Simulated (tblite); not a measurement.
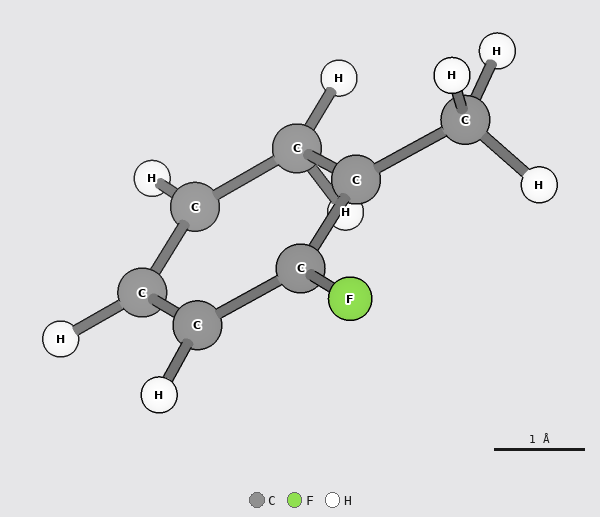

*The input geometry (ball-and-stick view, seen at a tilt).*

Bond lengths as drawn: C–C 1.38 to 1.47 Å, C–F 1.33 Å and C–H 1.04 to 1.11 Å.

Geometry relaxation of C₇H₈F (charge +1)

System: C₇H₈F, charge +1, SMILES C[C+]1CC=CC=C1F.
Method: GFN2-xTB geometry optimisation, gas phase (tblite 0.8.0).

Output
```
step      E/eV     max force
  0    -633.55724    3.908
  1    -633.89725    1.886
  2    -634.05313    1.665
  3    -634.22506    0.961
  4    -634.27277    0.820
  5    -634.32541    0.532
  6    -634.34552    0.505
  7    -634.37234    0.449
  8    -634.38864    0.428
  9    -634.40117    0.381
 10    -634.41643    0.311
 11    -634.43523    0.329
 12    -634.45053    0.314
 13    -634.46014    0.222
 14    -634.46667    0.170
 15    -634.47185    0.156
 16    -634.47602    0.168
 17    -634.47939    0.209
 18    -634.48250    0.190
 19    -634.48588    0.165
 20    -634.48940    0.188
 21    -634.49266    0.161
 22    -634.49580    0.167
 23    -634.49898    0.144
 24    -634.50218    0.198
 25    -634.50497    0.141
 26    -634.50746    0.118
 27    -634.50947    0.118
 28    -634.51199    0.187
 29    -634.51472    0.232
 30    -634.51705    0.173
 31    -634.51836    0.080
 32    -634.51910    0.098
 33    -634.51975    0.094
 34    -634.52060    0.110
 35    -634.52150    0.073
 36    -634.52198    0.058
 37    -634.52242    0.073
 38    -634.52295    0.071
 39    -634.52361    0.079
 40    -634.52428    0.067
 41    -634.52484    0.051
 42    -634.52533    0.058
 43    -634.52588    0.068
 44    -634.52656    0.071
 45    -634.52730    0.063
 46    -634.52799    0.060
 47    -634.52857    0.061
 48    -634.52904    0.049
 49    -634.52938    0.049
 50    -634.52961    0.039
 51    -634.52976    0.030
 52    -634.52987    0.023
 53    -634.52995    0.018
 54    -634.53000    0.015
 55    -634.53003    0.014
 56    -634.53006    0.015
 57    -634.53010    0.016
 58    -634.53014    0.016
 59    -634.53017    0.015
 60    -634.53019    0.015
 61    -634.53021    0.013
 62    -634.53024    0.013
 63    -634.53025    0.010
```

Trajectory as extended XYZ (Å, eV, eV/Å), 7 of the 64 frames kept, from step=0 to step=63
```
16
Properties=species:S:1:pos:R:3:forces:R:3 step=0 energy=-633.55724
C    -2.1866   -0.2349   -0.1415   -0.7460  -0.2010  -0.2700
C    -0.7234   -0.1005   -0.0724   -0.8040   1.1580   1.0290
C     0.1618   -1.2200   -0.1007   -2.8680  -1.3600  -0.0300
C     1.5264   -1.0522   -0.0401    3.6410  -0.0080   1.4190
C     2.0833    0.1981    0.1336    0.6420   0.1530  -0.2060
C     1.2470    1.3199    0.1710    0.8980   0.5480   0.2360
C    -0.1151    1.1521    0.0823   -0.7270   0.2120   0.0300
F    -0.8977    2.2300    0.1541    0.0670  -0.2180  -0.0880
H    -2.6800    0.1700    0.7636    0.3340  -0.0310  -0.4000
H    -2.5158   -1.2809   -0.2434    0.2390   0.3660   0.0470
H    -2.6063    0.3350   -0.9995    0.2730  -0.1700   0.5410
H    -0.3004   -2.2155   -0.2155    0.0090  -0.1670   1.3430
H     2.1612   -1.9457   -0.0481   -0.1190   0.4120  -0.0770
H     3.1771    0.3239    0.1807   -0.7380  -0.0670   0.0250
H     1.6498    2.3484    0.2915   -0.2830  -0.8780  -0.0880
H     0.2430   -1.1558   -1.1363    0.1810   0.2510  -3.5120
16
Properties=species:S:1:pos:R:3:forces:R:3 step=10 energy=-634.41643
C    -2.2029   -0.2356   -0.1282    0.0950   0.0180  -0.0690
C    -0.7474   -0.0764   -0.0784    0.1700  -0.1320   0.1220
C     0.1546   -1.2106   -0.3107   -0.0400  -0.1730  -0.0990
C     1.5839   -1.0493   -0.0313   -0.1130  -0.1020   0.1770
C     2.0938    0.1959    0.1676    0.0780  -0.0500  -0.1800
C     1.2405    1.3032    0.1959    0.0030   0.0920  -0.1100
C    -0.1331    1.1566    0.1100   -0.1160   0.0470  -0.0890
F    -0.9033    2.2326    0.1854   -0.0710   0.1480   0.1050
H    -2.6852    0.1933    0.7527    0.1030   0.0140   0.0840
H    -2.5054   -1.2708   -0.2393   -0.0200  -0.0440  -0.0110
H    -2.5954    0.3561   -0.9528   -0.1560   0.0900  -0.1670
H    -0.2633   -2.1663    0.0134    0.0170  -0.0400  -0.0050
H     2.2124   -1.9321   -0.0052   -0.0840   0.1240  -0.1590
H     3.1527    0.3452    0.2470    0.2290   0.0610   0.2010
H     1.6478    2.2956    0.2772    0.0470   0.1950   0.1320
H     0.1747   -1.2653   -1.4242   -0.1410  -0.2490   0.0710
16
Properties=species:S:1:pos:R:3:forces:R:3 step=21 energy=-634.49266
C    -2.1859   -0.2153   -0.1655   -0.0060  -0.0070  -0.0020
C    -0.7282   -0.0729   -0.1429    0.0240   0.0020  -0.0550
C     0.1527   -1.2266   -0.3479    0.0000  -0.0700   0.0350
C     1.5790   -1.0255   -0.0888    0.0730  -0.0340   0.0370
C     2.0898    0.2123    0.1607    0.0520  -0.0090   0.0040
C     1.2430    1.3293    0.2000   -0.0040  -0.0270  -0.0710
C    -0.1265    1.1637    0.0740   -0.0670   0.0170   0.1450
F    -0.9114    2.2201    0.2460   -0.0880   0.0880  -0.0940
H    -2.5900    0.2102    0.7576   -0.0860  -0.0250  -0.0120
H    -2.4990   -1.2495   -0.2698   -0.0390   0.0030   0.0080
H    -2.6357    0.3816   -0.9634    0.0350   0.0410   0.0050
H    -0.2278   -2.1353    0.1440    0.0220   0.1020  -0.0010
H     2.2214   -1.8936   -0.1049    0.0100  -0.0010  -0.0650
H     3.1404    0.3492    0.3522    0.1000   0.0060  -0.0450
H     1.6371    2.3267    0.3446   -0.0080  -0.0450   0.0840
H     0.0654   -1.5024   -1.4168   -0.0190  -0.0420   0.0270
16
Properties=species:S:1:pos:R:3:forces:R:3 step=32 energy=-634.51910
C    -2.1872   -0.2051   -0.1903    0.0010  -0.0030  -0.0160
C    -0.7252   -0.0769   -0.1545   -0.0260   0.0350  -0.0050
C     0.1588   -1.2340   -0.3293    0.0140   0.0760   0.0610
C     1.5956   -1.0145   -0.1403   -0.0020   0.0130  -0.0060
C     2.0990    0.2167    0.1543    0.0070   0.0180  -0.0210
C     1.2364    1.3197    0.2540   -0.0250  -0.0060  -0.0250
C    -0.1299    1.1604    0.0800   -0.0150   0.0170   0.0290
F    -0.9209    2.2231    0.1825    0.0030   0.0180   0.0350
H    -2.6133    0.1953    0.7354    0.0080  -0.0070  -0.0260
H    -2.5237   -1.2283   -0.3279    0.0290  -0.0030  -0.0310
H    -2.6100    0.4289   -0.9753    0.0240   0.0010  -0.0020
H    -0.1936   -2.0643    0.2981    0.0270  -0.0820   0.0470
H     2.2490   -1.8661   -0.2538    0.0200  -0.0280   0.0140
H     3.1565    0.3683    0.3076    0.0000  -0.0310  -0.0160
H     1.6227    2.3059    0.4758   -0.0150  -0.0200  -0.0120
H     0.0102   -1.6568   -1.3370   -0.0490   0.0030  -0.0270
16
Properties=species:S:1:pos:R:3:forces:R:3 step=42 energy=-634.52533
C    -2.1832   -0.2032   -0.2126   -0.0220  -0.0080   0.0060
C    -0.7247   -0.0740   -0.1381   -0.0180   0.0050  -0.0100
C     0.1563   -1.2345   -0.3092    0.0170   0.0450   0.0060
C     1.5967   -1.0132   -0.1571   -0.0200   0.0150   0.0120
C     2.0987    0.2188    0.1358    0.0260   0.0130  -0.0250
C     1.2354    1.3190    0.2608    0.0000  -0.0080   0.0120
C    -0.1328    1.1622    0.1051    0.0080  -0.0010  -0.0010
F    -0.9207    2.2269    0.2120    0.0000  -0.0130   0.0400
H    -2.6339    0.1778    0.7081   -0.0160  -0.0020   0.0160
H    -2.5072   -1.2252   -0.3794   -0.0160  -0.0180  -0.0240
H    -2.5883    0.4460   -0.9939    0.0210   0.0000  -0.0200
H    -0.1532   -2.0523    0.3592   -0.0500  -0.0220   0.0200
H     2.2523   -1.8646   -0.2713   -0.0160   0.0070  -0.0090
H     3.1591    0.3665    0.2664    0.0200   0.0150  -0.0010
H     1.6185    2.3040    0.4899    0.0290  -0.0020  -0.0250
H    -0.0486   -1.6821   -1.2965    0.0370  -0.0250   0.0050
16
Properties=species:S:1:pos:R:3:forces:R:3 step=52 energy=-634.52987
C    -2.1841   -0.2041   -0.2337   -0.0110   0.0050  -0.0010
C    -0.7278   -0.0716   -0.1212    0.0050  -0.0020  -0.0090
C     0.1525   -1.2325   -0.2875    0.0200   0.0050  -0.0110
C     1.5944   -1.0107   -0.1563    0.0000  -0.0060   0.0080
C     2.1036    0.2236    0.1147    0.0010  -0.0030  -0.0170
C     1.2390    1.3201    0.2609    0.0040  -0.0080   0.0050
C    -0.1335    1.1597    0.1421    0.0080   0.0010  -0.0030
F    -0.9204    2.2208    0.2842   -0.0020  -0.0040   0.0060
H    -2.6672    0.1548    0.6789   -0.0040   0.0140   0.0160
H    -2.5002   -1.2228   -0.4357    0.0000  -0.0130  -0.0020
H    -2.5624    0.4576   -1.0175   -0.0050   0.0200  -0.0100
H    -0.1571   -2.0297    0.4082   -0.0020  -0.0110  -0.0040
H     2.2446   -1.8644   -0.2818    0.0030   0.0080   0.0090
H     3.1673    0.3766    0.2154   -0.0090   0.0000  -0.0060
H     1.6325    2.3063    0.4674   -0.0150   0.0000   0.0030
H    -0.0571   -1.7115   -1.2589    0.0060  -0.0060   0.0150
16
Properties=species:S:1:pos:R:3:forces:R:3 step=63 energy=-634.53025
C    -2.1850   -0.2012   -0.2370   -0.0010   0.0010  -0.0010
C    -0.7280   -0.0740   -0.1228    0.0040  -0.0010  -0.0040
C     0.1538   -1.2346   -0.2857    0.0030  -0.0090  -0.0020
C     1.5953   -1.0111   -0.1549    0.0050   0.0010  -0.0020
C     2.1044    0.2250    0.1079   -0.0030   0.0020   0.0040
C     1.2383    1.3192    0.2603   -0.0010   0.0020   0.0000
C    -0.1339    1.1564    0.1444   -0.0020   0.0010   0.0030
F    -0.9223    2.2153    0.2945   -0.0020   0.0020   0.0000
H    -2.6666    0.1585    0.6767    0.0000   0.0010   0.0050
H    -2.5047   -1.2183   -0.4420   -0.0010  -0.0030   0.0010
H    -2.5605    0.4653   -1.0187    0.0030   0.0050  -0.0030
H    -0.1558   -2.0307    0.4119   -0.0010  -0.0010  -0.0010
H     2.2473   -1.8641   -0.2744   -0.0010  -0.0010   0.0000
H     3.1682    0.3796    0.2026   -0.0040   0.0010   0.0000
H     1.6269    2.3065    0.4706    0.0020  -0.0030  -0.0020
H    -0.0534   -1.7198   -1.2542    0.0000   0.0010   0.0030
```

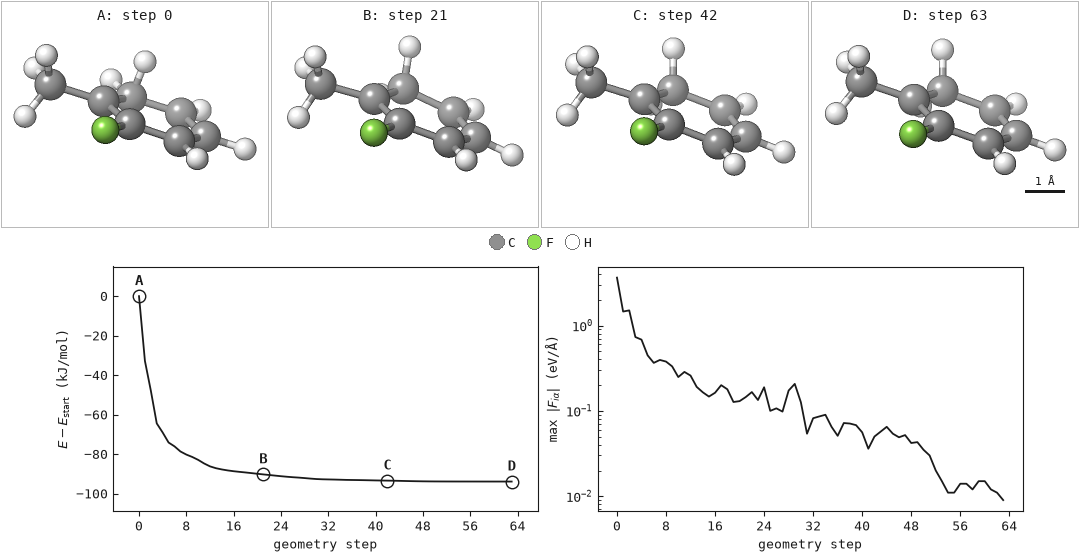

*Frames of the relaxation (ball-and-stick view, seen at an oblique angle) above the curves, on which the letters mark them (steps are counted from 0).*

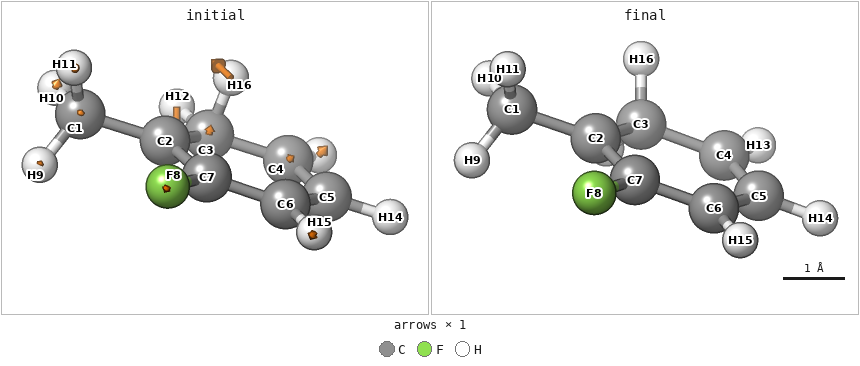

*Before (left) and after (right) the relaxation, at one scale (ball-and-stick view, seen at an oblique angle). The orange arrows give the displacements, at true length.*

Over 63 geometry steps the energy falls by 93.9 kJ/mol. The largest force component goes from 3.6 to 0.009 eV/Å. H12 moves most after the best rigid fit: 0.69 Å. Largest moves by element: H 0.69 Å, C 0.18 Å, F 0.12 Å. Distances before and after: C3–C4 1.376 → 1.465 Å, C3–H16 1.041 → 1.103 Å, C2–C3 1.427 → 1.467 Å, C6–H15 1.111 → 1.082 Å. Among the angles that change: C4–C3–H16 87.6° → 109.3°, C2–C3–H16 91.1° → 109.4°, C4–C3–H12 122.0° → 109.3°. (Atoms are counted from 1 in the order of the input.)

This output came from the following input.

Input file
```
{"job": {"kind": "relax", "xc": "GFN2-xTB", "basis": "xTB"}, "charge": 1, "multiplicity": 1}
C     -2.186600    -0.234900    -0.141500
C     -0.723400    -0.100500    -0.072400
C      0.161800    -1.220000    -0.100700
C      1.526400    -1.052200    -0.040100
C      2.083300     0.198100     0.133600
C      1.247000     1.319900     0.171000
C     -0.115100     1.152100     0.082300
F     -0.897700     2.230000     0.154100
H     -2.680000     0.170000     0.763600
H     -2.515800    -1.280900    -0.243400
H     -2.606300     0.335000    -0.999500
H     -0.300400    -2.215500    -0.215500
H      2.161200    -1.945700    -0.048100
H      3.177100     0.323900     0.180700
H      1.649800     2.348400     0.291500
H      0.243000    -1.155800    -1.136300
```

The first line tells a small driver script what to run in tblite; the rest is the geometry in Å.

Launched with:
```bash
OMP_NUM_THREADS=1 python <driver script> task.json out
```

Summary

| quantity | value |
| --- | --- |
| outcome | converged |
| total energy | −634.5303 eV |
| hardware | 1 CPU thread, shared host |
| wall time | 0.73 s |
| peak memory | 0.35 GiB |

Hardware: one thread of Arm Neoverse V1. The machine was shared with other jobs.
